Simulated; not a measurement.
# Al: single-point calculation

System: Al (1 atom in the cell).
Method: DFT, PBE, all-electron LAPW, Ueff = 4 eV on Al f.

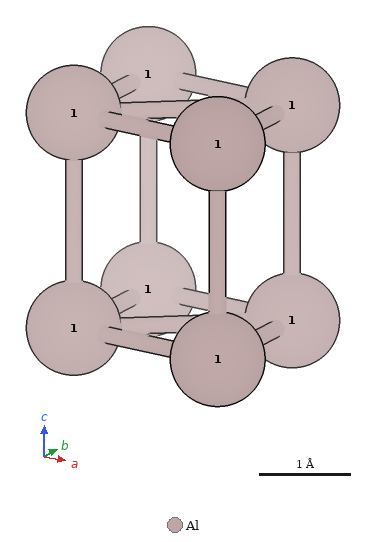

Figure 1. The input geometry (ball-and-stick view of the cell of the calculation, seen slightly off an axis; atoms are numbered from 1 in the order of the input).

**The input**
```yaml
crystal:
  lattice:
    - [2.4638592818, 0.0, 0.0]
    - [-1.2319296409, 2.1337647294, 0.0]
    - [0.0, 0.0, 2.428542246]
  atoms:
    - { symbol: Al, position: [0.0, 0.0, 0.0] }
kpoints:
  mp_grid: { grid: [16, 16, 15] }
scf:
  occupations: { method: fermi_dirac, width: 0.08 }
  max_iter: 100
hamiltonian:
  xc: pbe
  pseudopotentials: { kind: all_electron, lapw: { basis_error: 0.001 } }
  hubbard: { sites: [{ species: Al, l: f, u_eff: 4.0 }] }
output:
  forces: true
  stress: true
  eigenvalues: true
  populations: true
```

Launch command:
```bash
dft run input.yaml --threads 1 --pin off --max-ram 2048MiB --backend cpu --events-out ev --progress --plain --runs-dir out
```

**Log**
```
Error: invalid value for `hamiltonian.pseudopotentials.projection_atoms`: `1s2 2s2 2p6 3s2 3p1 4f0` of Al: PBE doesn't bind the shell 4f of the free atom, whose level lies at +1.02 eV. Type another configuration
```

**What the run reported**

- outcome: refused by the program
- space group (tolerance 0.01 Å): P6/mmm (191)
- hardware: 1 thread of Arm Neoverse V1, 112 GiB of memory available, shared host

**What went wrong**

The input was spoiled on purpose: a U on a shell that isn't there (`hamiltonian.hubbard`). The program refused the input: “invalid value for `hamiltonian.pseudopotentials.projection_atoms`: `1s2 2s2 2p6 3s2 3p1 4f0` of Al: PBE doesn't bind the shell 4f of the free atom, whose level lies at +1.02 eV. Type another configuration”

Time and hardware: the run behind this lasted 0.1 s of wall time on one thread of Arm Neoverse V1. The machine was shared, so the time is rough. The program was a development build.
